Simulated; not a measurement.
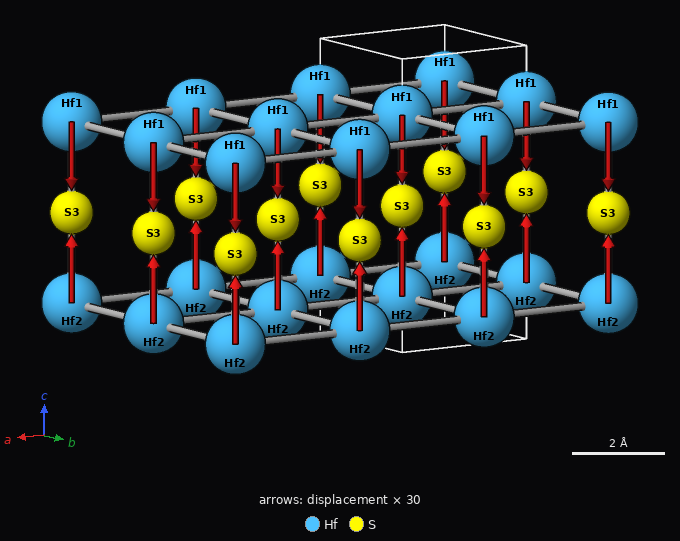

This is a relaxation of solid Hf$_{2}$S (a generated structure, set up in P4/mmm) (coarse preliminary run). The starting structure is drawn; red arrows show the displacements (the part carried along by the change of the cell is left out), 30 times their true length.

The picture is a ball-and-stick view of the cell of the calculation, repeated 3 × 2 × 1 with one cell outlined, seen from a free direction.

Level of theory: DFT PBE, scalar-relativistic, plane waves, PAW. Settings: plane-wave cutoff 420 eV; k-point mesh 6 × 6 × 4; occupations gaussian; smearing width 0.1 eV; no spin polarisation; cell and atoms relaxed; force threshold 0.04 eV/Å; at most 70 steps.

Atoms of which element are displaced furthest, and by how much?

Hafnium: up to 0.052 Å, against 0.000 Å for sulfur.

Describe the change and its energy.

The largest moves relative to the cell, 0.052 Å, are those of Hf1 and Hf2. Hf1 goes along −c. S stays in place. The drawn cell changes as follows: a = b 3.262 → 2.965 Å (−9.1 %), c 6.519 → 7.991 Å (+22.6 %); the volume changes by +1.3 %. Among the contacts that change: Hf1–Hf2 2.492 → 3.159 Å, Hf1–S3 2.014 → 2.416 Å, Hf1–Hf1 3.262 → 2.965 Å. The space group stays P4/mmm (No. 123). After 8 accepted moves (10 points after the start) the energy has fallen by 1017 meV per atom. The largest force component goes from 7 to 0.0073 eV/Å. The pressure goes from 28.22 to 0.02 GPa. The SCF was repeated twice at an unchanged geometry on a basis and grid sized afresh for the cell, which shifted the energy by 6.0 meV per atom at most. Cost: 56 s on 1 thread of Intel(R) Xeon(R) Platinum 8259CL CPU @ 2.50GHz (Skylake/Cascade Lake), with other jobs on the host, peak memory 0.44 GiB.
